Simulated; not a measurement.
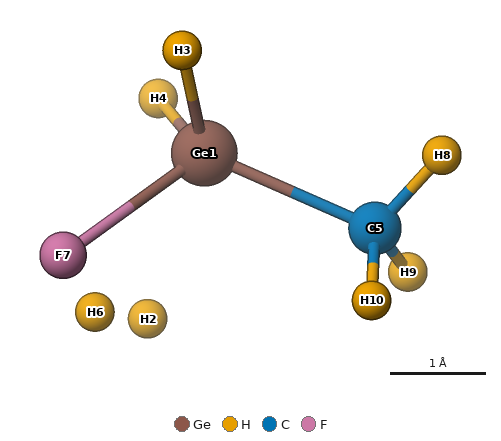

**Figure 1.** The input geometry (ball-and-stick view, seen on its broad side; atoms are numbered from 1 in the order of the input). Sticks mark near contacts. Bond lengths as drawn: C–Ge 1.98 Å, C–H 1.08 to 1.09 Å, F–Ge 2.11 Å and Ge–H 1.52 to 1.53 Å.

Geometry relaxation, with input and output: CH7FGe

System: CH7FGe.
Method: RHF/def2-SVP.

The input holds or restrains some coordinates. It belongs to a series of runs on one base structure; here: pulled along the bonds that form and break, towards end B. Figures and captions count atoms from 1; the log counts them from 0 in places.

**The program's output**
```
The last accepted step is kept in [file] (removed where the run ends without a failure and the disk answers)
Engine: dft, aarch64-unknown-linux-gnu
Functional definition: HF
  exchange = exact_x
  correlation = 0
1027 factors; integrals over basis functions are off by at most 3.7e-4 eV
mean field evaluation 1: about -60305.4594 eV, gradient 3.3e1 eV
mean field evaluation 2: about -60305.4969 eV, gradient 3.3e1 eV
mean field evaluation 4: about -60307.9554 eV, gradient 2.9e0 eV
mean field evaluation 8: about -60307.9895 eV, gradient 2.5e-4 eV
mean field -60307.98954027 eV, -2216.2777373812 hartree, gradient 2.4e-5 eV, S^2 0.000000; 0 other end points of the search recorded, 0 dependent functions left out
the calculation of the forces begins
reference -60307.98954027 eV, -2216.2777373812 hartree; 27, 27 occupied and 68, 68 virtual orbitals, 1027 factors
relax step   1: F+E_penalty+E_count = -60307.98954027 eV  Δ(F+E_penalty+E_count) = +0.000e0 eV  max|allowed force component| = 1.178e0 eV/Å  E_restraint = 27.65146960 eV  max|allowed force component, restraints' pulls added| = 3.436e1 eV/Å  Δτ_max = 0.0000 Å  (34 SCF iters, accepted)
  distance Ge 0 - F 6 = 2.1057 Å
  distance H 5 - H 1 = 0.9790 Å
  distance Ge 0 - H 1 = 1.9956 Å
  distance H 5 - F 6 = 1.2112 Å
these checks for a lower state are left out or cut short: starts, cluster_reference, orbital_swaps, neighbouring_geometries, increment
1027 factors; integrals over basis functions are off by at most 3.8e-4 eV
mean field evaluation 16: about -60308.6950 eV, gradient 3.2e-4 eV
mean field -60308.69498427 eV, -2216.3036619704 hartree, gradient 6.1e-5 eV, S^2 0.000000; 0 other end points of the search recorded, 0 dependent functions left out
[... from here on the field's lines of each further geometry are left out, up to the last ...]
relax step   2: F+E_penalty+E_count = -60308.69498427 eV  Δ(F+E_penalty+E_count) = -7.054e-1 eV  max|allowed force component| = 2.276e0 eV/Å  E_restraint = 12.25508180 eV  max|allowed force component, restraints' pulls added| = 2.303e1 eV/Å  Δτ_max = 0.1938 Å  (39 SCF iters, accepted)
relax step   3: F+E_penalty+E_count = -60309.06562757 eV  Δ(F+E_penalty+E_count) = -3.706e-1 eV  max|allowed force component| = 3.564e0 eV/Å  E_restraint = 3.83396243 eV  max|allowed force component, restraints' pulls added| = 9.374e0 eV/Å  Δτ_max = 0.1946 Å  (33 SCF iters, accepted)
relax step   4: F+E_penalty+E_count = -60309.79175050 eV  Δ(F+E_penalty+E_count) = -7.261e-1 eV  max|allowed force component| = 3.440e0 eV/Å  E_restraint = 0.25330176 eV  max|allowed force component, restraints' pulls added| = 3.734e0 eV/Å  Δτ_max = 0.1950 Å  (32 SCF iters, accepted)
relax step   5: F+E_penalty+E_count = -60310.32874099 eV  Δ(F+E_penalty+E_count) = -5.370e-1 eV  max|allowed force component| = 2.311e0 eV/Å  E_restraint = 0.07422167 eV  max|allowed force component, restraints' pulls added| = 9.056e-1 eV/Å  Δτ_max = 0.1948 Å  (31 SCF iters, accepted)
relax step   6: F+E_penalty+E_count = -60310.45416673 eV  Δ(F+E_penalty+E_count) = -1.254e-1 eV  max|allowed force component| = 1.391e0 eV/Å  E_restraint = 0.11086212 eV  max|allowed force component, restraints' pulls added| = 6.404e-1 eV/Å  Δτ_max = 0.2000 Å  (31 SCF iters, accepted)
relax step   7: F+E_penalty+E_count = -60310.52057774 eV  Δ(F+E_penalty+E_count) = -6.641e-2 eV  max|allowed force component| = 6.861e-1 eV/Å  E_restraint = 0.19540299 eV  max|allowed force component, restraints' pulls added| = 2.100e0 eV/Å  Δτ_max = 0.1820 Å  (32 SCF iters, rejected (line search))
relax step   8: F+E_penalty+E_count = -60310.48658005 eV  Δ(F+E_penalty+E_count) = -3.241e-2 eV  max|allowed force component| = 1.624e0 eV/Å  E_restraint = 0.09450184 eV  max|allowed force component, restraints' pulls added| = 1.239e-1 eV/Å  Δτ_max = 0.0910 Å  (32 SCF iters, accepted)
relax step   9: F+E_penalty+E_count = -60310.50559675 eV  Δ(F+E_penalty+E_count) = -1.902e-2 eV  max|allowed force component| = 1.450e0 eV/Å  E_restraint = 0.11568484 eV  max|allowed force component, restraints' pulls added| = 6.173e-1 eV/Å  Δτ_max = 0.0979 Å  (32 SCF iters, rejected (line search))
relax step  10: F+E_penalty+E_count = -60310.49552583 eV  Δ(F+E_penalty+E_count) = -8.946e-3 eV  max|allowed force component| = 1.550e0 eV/Å  E_restraint = 0.09967737 eV  max|allowed force component, restraints' pulls added| = 2.384e-1 eV/Å  Δτ_max = 0.0477 Å  (32 SCF iters, accepted)
relax step  11: F+E_penalty+E_count = -60310.49097977 eV  Δ(F+E_penalty+E_count) = +4.546e-3 eV  max|allowed force component| = 1.685e0 eV/Å  E_restraint = 0.09241930 eV  max|allowed force component, restraints' pulls added| = 4.090e-2 eV/Å  Δτ_max = 0.0500 Å  (32 SCF iters, accepted)
relax step  12: F+E_penalty+E_count = -60310.49131093 eV  Δ(F+E_penalty+E_count) = -3.312e-4 eV  max|allowed force component| = 1.659e0 eV/Å  E_restraint = 0.09069946 eV  max|allowed force component, restraints' pulls added| = 7.296e-2 eV/Å  Δτ_max = 0.0731 Å  (30 SCF iters, accepted)
the calculation of the forces begins
reference -60310.49651574 eV, -2216.3698670305 hartree; 27, 27 occupied and 68, 68 virtual orbitals, 1027 factors
relax step  13: F+E_penalty+E_count = -60310.49651574 eV  Δ(F+E_penalty+E_count) = -5.205e-3 eV  max|allowed force component| = 1.683e0 eV/Å  E_restraint = 0.09257592 eV  max|allowed force component, restraints' pulls added| = 9.077e-2 eV/Å  Δτ_max = 0.1097 Å  (31 SCF iters, accepted)
```

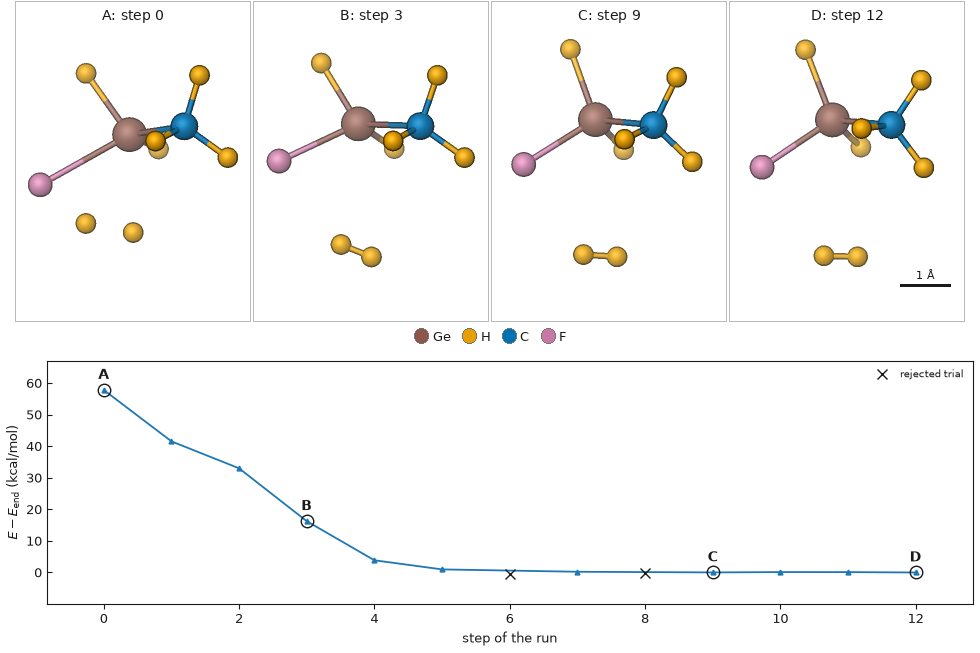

**Figure 2.** Frames of the restrained relaxation (ball-and-stick view, seen at a tilt) above the curves, on which the letters mark them (the first geometry is step 0 here and step 1 in the log).

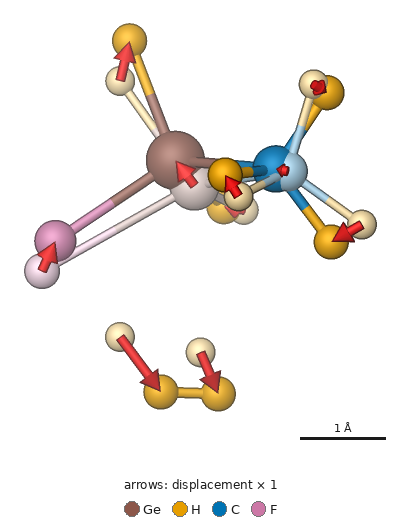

**Figure 3.** Start (faint) and end (solid) with the displacements as red arrows, at true length (ball-and-stick view, seen at a tilt). The two geometries are laid on each other by the best rigid fit. The atom that moves furthest after the best rigid fit is H6 (0.81 Å). By element the largest moves are H 0.81 Å, F 0.39 Å, Ge 0.38 Å, C 0.15 Å. Among the contacts that change: Ge1–F7 2.106 → 1.755 Å, H2–H6 0.979 → 0.696 Å, Ge1–C5 1.975 → 1.947 Å, Ge1–H4 1.517 → 1.525 Å. New bonds form: H2–H6 (0.98 → 0.70 Å). Among the angles that change: H3–Ge1–F7 85.1° → 104.1°, H4–Ge1–C5 122.9° → 115.0°, H4–Ge1–F7 113.2° → 106.7°. Over 12 geometry steps the energy falls by 57.8 kcal/mol. The largest force component goes from 1.2 to 1.7 eV/Å. The line search rejected the trial steps at points 6, 8 (counted from 0) and went back. (Atoms are counted from 1 in the order of the input.)

```
  distance Ge 0 - F 6 = 1.7546 Å
  distance H 5 - H 1 = 0.6959 Å
  distance Ge 0 - H 1 = 2.8214 Å
  distance H 5 - F 6 = 2.1869 Å
1027 factors; integrals over basis functions are off by at most 3.7e-4 eV
mean field -60310.49651574 eV, -2216.3698670305 hartree, gradient 4.4e-5 eV, S^2 0.000000; 1 other end points of the search recorded, 0 dependent functions left out
the calculation of the forces begins
reference -60310.49651574 eV, -2216.3698670305 hartree; 27, 27 occupied and 68, 68 virtual orbitals, 1027 factors
Total energy: -60310.49651574 eV, -2216.3698670305 hartree
Atom 0 at    -0.348959    -0.203699    -0.893705 Å, force     0.332926     0.026556    -0.293897 eV/Å
Atom 1 at    -0.198197     2.077317     0.759927 Å, force    -1.570722    -0.205710     1.682643 eV/Å
Atom 2 at    -0.366138    -1.246812    -2.015055 Å, force    -0.012945     0.007558    -0.007159 eV/Å
Atom 3 at    -1.679315     0.537343    -0.815092 Å, force    -0.034196     0.010494    -0.002379 eV/Å
Atom 4 at     0.265743    -0.971451     0.786658 Å, force    -0.003400     0.081398    -0.090775 eV/Å
Atom 5 at     0.294097     2.216941     0.288329 Å, force     1.530128     0.567852    -1.353672 eV/Å
Atom 6 at     0.848535     0.966664    -1.418092 Å, force    -0.250320    -0.403408    -0.015707 eV/Å
Atom 7 at    -0.126360    -1.982814     0.892131 Å, force    -0.009586    -0.037529     0.049327 eV/Å
Atom 8 at    -0.044126    -0.375454     1.643538 Å, force    -0.007329    -0.013023     0.015310 eV/Å
Atom 9 at     1.354821    -1.018134     0.771360 Å, force     0.025444    -0.034188     0.016308 eV/Å
Dipole moment:    -0.283568    -0.370621     0.289461 e Å
```

**Trajectory as extended XYZ (Å, eV, eV/Å), 10 of the 13 frames kept, from step=1 to step=13**
```
10
Properties=species:S:1:pos:R:3:forces:R:3 step=1 energy=-60307.98954
Ge   -0.4787    0.0074   -0.6152    1.1784   0.3708  -0.3086
H    -0.1117    1.6899    0.3932    0.5708   0.1960  -0.6461
H    -0.2558   -0.7901   -1.9010    0.0623  -0.0938  -0.0345
H    -1.9004    0.5329   -0.6800   -0.1506   0.0181   0.1935
C     0.2250   -0.9975    0.9331   -0.3460   0.3395  -0.3811
H     0.4826    1.7805   -0.3795   -0.6819   0.0315   1.0419
F     0.9380    1.3450   -1.4139   -0.6451  -0.8523   0.1612
H     0.0500   -2.0600    0.7928   -0.0554  -0.1690  -0.0744
H    -0.2446   -0.6748    1.8564   -0.0726   0.0823   0.1253
H     1.2957   -0.8334    1.0141    0.1403   0.0768  -0.0772
10
Properties=species:S:1:pos:R:3:forces:R:3 step=2 energy=-60308.69498
Ge   -0.4495   -0.0714   -0.7195    1.4058   2.2763   0.7361
H    -0.0427    1.8594    0.4488    0.3172   0.3245  -0.1652
H    -0.2512   -0.8062   -1.9244    0.0553  -1.7044  -1.8350
H    -1.8920    0.5282   -0.6797    0.7639  -0.0906   0.1009
C     0.2215   -0.9943    0.9240   -0.1133   0.4924  -0.6429
H     0.3947    1.8263   -0.2129   -0.5946   0.8495   1.6434
F     0.9197    1.2245   -1.4959   -1.6851  -2.2149   0.4636
H     0.0498   -2.0609    0.7928   -0.0443  -0.1103  -0.0381
H    -0.2456   -0.6730    1.8544   -0.1382   0.1466  -0.1646
H     1.2955   -0.8327    1.0125    0.0333   0.0309  -0.0982
10
Properties=species:S:1:pos:R:3:forces:R:3 step=4 energy=-60309.79175
Ge   -0.3882   -0.1354   -0.8479    0.3207   0.8999   0.9050
H    -0.0159    2.1135    0.6364   -2.0994   0.4581   3.4400
H    -0.2674   -0.9495   -2.0475   -0.5264  -1.7690  -0.9358
H    -1.8175    0.5160   -0.6888    0.9201  -0.1045  -0.1747
C     0.2236   -0.9811    0.8869    0.0169   0.1502  -0.6787
H     0.3387    2.0578    0.0747    2.1733   0.0150  -3.1084
F     0.8333    0.9274   -1.6287   -0.7170   0.0144   1.2192
H     0.0512   -2.0578    0.7882    0.0223   0.0847  -0.0352
H    -0.2558   -0.6587    1.8205   -0.1348   0.2445  -0.5318
H     1.2980   -0.8323    1.0064    0.0244   0.0066  -0.0997
10
Properties=species:S:1:pos:R:3:forces:R:3 step=5 energy=-60310.32874
Ge   -0.3859   -0.1757   -0.8696    0.9742  -0.3249  -0.1828
H    -0.0400    2.1492    0.7041   -1.6106  -0.0038   2.3107
H    -0.3517   -1.1242   -2.0650   -0.3305  -0.4289   0.2010
H    -1.7211    0.5125   -0.7106   -0.2189   0.2829  -0.0686
C     0.2353   -0.9810    0.8410   -0.0945   0.0358  -0.2776
H     0.3692    2.1938    0.1538    1.6222   0.3412  -2.0200
F     0.8080    0.9255   -1.5562   -0.3701  -0.0893   0.5644
H     0.0553   -2.0582    0.7799    0.0369   0.0501   0.0073
H    -0.2759   -0.6117    1.7399   -0.0010   0.1052  -0.4107
H     1.3069   -0.8303    0.9825   -0.0077   0.0316  -0.1237
10
Properties=species:S:1:pos:R:3:forces:R:3 step=6 energy=-60310.45417
Ge   -0.3865   -0.1940   -0.9021    0.5508  -0.1977  -0.2215
H    -0.1009    2.0944    0.7368   -1.3829   0.2285   1.3376
H    -0.4074   -1.1839   -2.0582   -0.1667  -0.2682   0.0045
H    -1.7114    0.5335   -0.7545   -0.0943   0.1671  -0.0718
C     0.2357   -0.9588    0.8012    0.0170   0.1959  -0.0820
H     0.4417    2.0670    0.2904    1.3915   0.1419  -1.0305
F     0.8169    0.9290   -1.5266   -0.3523  -0.3003   0.3403
H     0.0919   -2.0410    0.8566   -0.0205   0.1004  -0.1573
H    -0.2791   -0.5016    1.6494   -0.0055  -0.0079  -0.1132
H     1.2993   -0.7445    0.9069    0.0630  -0.0597  -0.0060
10
Properties=species:S:1:pos:R:3:forces:R:3 step=8 energy=-60310.48658
Ge   -0.3778   -0.2056   -0.8950    0.3420   0.0372  -0.3374
H    -0.1458    2.0867    0.7342   -1.6237   0.0387   1.5577
H    -0.4485   -1.2369   -2.0262   -0.0559  -0.0130   0.0499
H    -1.6809    0.5877   -0.7781    0.0516  -0.0527  -0.0382
C     0.2549   -0.9628    0.7879   -0.0639  -0.0155   0.0516
H     0.3880    2.1404    0.2891    1.6165   0.3258  -1.2346
F     0.8531    0.9131   -1.4587   -0.2929  -0.3649   0.0419
H     0.0676   -2.0379    0.8328   -0.0071   0.0594  -0.0422
H    -0.2398   -0.4895    1.6375    0.0440  -0.0168  -0.0203
H     1.3293   -0.7954    0.8766   -0.0105   0.0018  -0.0285
10
Properties=species:S:1:pos:R:3:forces:R:3 step=9 energy=-60310.50560 accepted=F
Ge   -0.3735   -0.2049   -0.8892    0.3706   0.0397  -0.3244
H    -0.1119    2.0691    0.7586   -1.1167  -0.1152   1.4497
H    -0.4433   -1.2390   -2.0193   -0.0385  -0.0059   0.0657
H    -1.6787    0.5842   -0.7845    0.0316  -0.0324  -0.0141
C     0.2555   -0.9674    0.7934   -0.0599  -0.0694   0.0017
H     0.3432    2.2115    0.2389    1.1042   0.4681  -1.1211
F     0.8572    0.9140   -1.4498   -0.2849  -0.3469   0.0101
H     0.0488   -2.0392    0.8160    0.0019   0.0250   0.0110
H    -0.2311   -0.5039    1.6525    0.0356   0.0113  -0.0342
H     1.3340   -0.8246    0.8833   -0.0440   0.0257  -0.0443
10
Properties=species:S:1:pos:R:3:forces:R:3 step=10 energy=-60310.49553
Ge   -0.3738   -0.2088   -0.8945    0.2791   0.0899  -0.3224
H    -0.1303    2.0715    0.7458   -1.4646  -0.1017   1.5503
H    -0.4513   -1.2484   -2.0172    0.0035   0.0040   0.0206
H    -1.6823    0.5772   -0.7938    0.0451  -0.0348  -0.0075
C     0.2544   -0.9641    0.7877   -0.0340  -0.0397   0.0381
H     0.3770    2.1855    0.2781    1.4403   0.4567  -1.2166
F     0.8515    0.9224   -1.4434   -0.2805  -0.4076  -0.0240
H     0.0541   -2.0366    0.8269   -0.0041   0.0349  -0.0102
H    -0.2308   -0.4883    1.6405    0.0365  -0.0050  -0.0111
H     1.3316   -0.8106    0.8698   -0.0213   0.0035  -0.0171
10
Properties=species:S:1:pos:R:3:forces:R:3 step=12 energy=-60310.49131
Ge   -0.3608   -0.2063   -0.8951    0.2890   0.0545  -0.3002
H    -0.1708    2.0775    0.7480   -1.6555  -0.1555   1.6587
H    -0.4074   -1.2510   -2.0137    0.0097   0.0047  -0.0075
H    -1.6815    0.5531   -0.8102   -0.0200   0.0049   0.0037
C     0.2595   -0.9667    0.7864    0.0276  -0.0143   0.0256
H     0.3424    2.1974    0.2945    1.6194   0.5135  -1.3263
F     0.8465    0.9493   -1.4296   -0.2490  -0.4135  -0.0295
H    -0.0454   -2.0137    0.8594    0.0259   0.0730   0.0185
H    -0.1333   -0.4227    1.6467    0.0243  -0.0348  -0.0456
H     1.3509   -0.9170    0.8137   -0.0714  -0.0324   0.0027
10
Properties=species:S:1:pos:R:3:forces:R:3 step=13 energy=-60310.49652
Ge   -0.3490   -0.2037   -0.8937    0.3329   0.0266  -0.2939
H    -0.1982    2.0773    0.7599   -1.5707  -0.2057   1.6826
H    -0.3661   -1.2468   -2.0151   -0.0129   0.0076  -0.0072
H    -1.6793    0.5373   -0.8151   -0.0342   0.0105  -0.0024
C     0.2657   -0.9715    0.7867   -0.0034   0.0814  -0.0908
H     0.2941    2.2169    0.2883    1.5301   0.5679  -1.3537
F     0.8485    0.9667   -1.4181   -0.2503  -0.4034  -0.0157
H    -0.1264   -1.9828    0.8921   -0.0096  -0.0375   0.0493
H    -0.0441   -0.3755    1.6435   -0.0073  -0.0130   0.0153
H     1.3548   -1.0181    0.7714    0.0254  -0.0342   0.0163
```

This output came from the following input.

**Input file**
```yaml
crystal:
  periodic: [false, false, false]
  atoms:
    - { symbol: Ge, position_ang: [-0.4787, 0.0074, -0.6152] }
    - { symbol: H, position_ang: [-0.1117, 1.6899, 0.3932] }
    - { symbol: H, position_ang: [-0.2558, -0.7901, -1.901] }
    - { symbol: H, position_ang: [-1.9004, 0.5329, -0.68] }
    - { symbol: C, position_ang: [0.225, -0.9975, 0.9331] }
    - { symbol: H, position_ang: [0.4826, 1.7805, -0.3795] }
    - { symbol: F, position_ang: [0.938, 1.345, -1.4139] }
    - { symbol: H, position_ang: [0.05, -2.06, 0.7928] }
    - { symbol: H, position_ang: [-0.2446, -0.6748, 1.8564] }
    - { symbol: H, position_ang: [1.2957, -0.8334, 1.0141] }
basis:
  gaussian: { orbitals: def2-SVP }
hamiltonian:
  xc: hf
relax:
  f_tol: 0.15
  max_steps: 25
  restrain:
    - { distance: [0, 6], at: 1.77, k: 30.0 }
    - { distance: [5, 1], at: 0.62, k: 30.0 }
    - { distance: [0, 1], at: 2.81, k: 30.0 }
    - { distance: [5, 6], at: 2.18, k: 30.0 }
```

Launched with:
```bash
dft run input.yaml --threads 2 --pin off --max-ram 3072MiB --backend cpu --events-out ev --progress --plain --runs-dir out
```

**Summary**

| quantity | value |
| --- | --- |
| outcome | converged under the restraints of the input |
| total energy | −60310.4965 eV |
| mean-field energy | −60310.4965 eV |
| largest force (length of the vector) at the end, held atoms and coordinates included | 2.311 eV/Å |
| hardware | 2 threads of Arm Neoverse V1, 24 GiB of memory available, shared host |
| wall time | 17 s (CPU time 30 s) |
| peak memory | 0.19 GiB |
